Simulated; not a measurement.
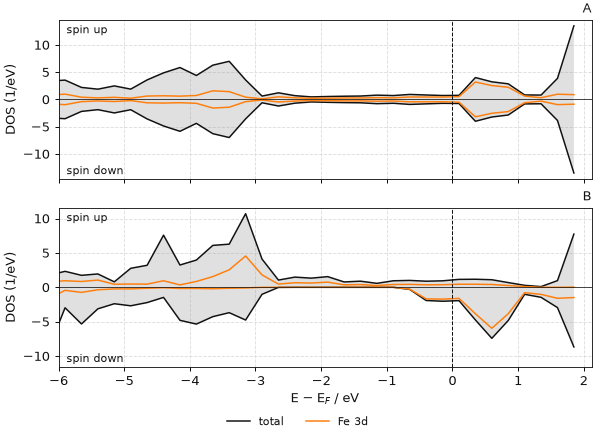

Spin-resolved densities of states of LaFeO3, space group Pm-3m, 10 atoms in the cell, in two magnetic states on the same cell (spin down negative; each from its own Fermi level). Method: DFT with r2SCAN, PAW plane waves, spin-polarised, 5×3×5 k mesh, 500 eV cutoff.

Q: Which panel is which state: ferromagnetic and antiferromagnetic?

A: A is antiferromagnetic (net moment 0.0 μB, local moments 8.8 μB in all, metal); B is ferromagnetic (net moment 7.8 μB, local moments 7.9 μB in all, metal). Unequal spin channels mark a net moment; equal ones mean that moments cancel or are absent.

Q: Which of these states is lowest in energy?

A: The two lowest lie within 2 meV an atom, the antiferromagnetic one lower, which is too close to call at this level.

The structure was built from a prototype or by substitution, so it need not be a known phase.

Of two timed runs behind this (inputs of 10 atoms), the shorter needed 54 s of wall time and the longer 64 s, on 2 threads (processor not recorded). The program was a development build.
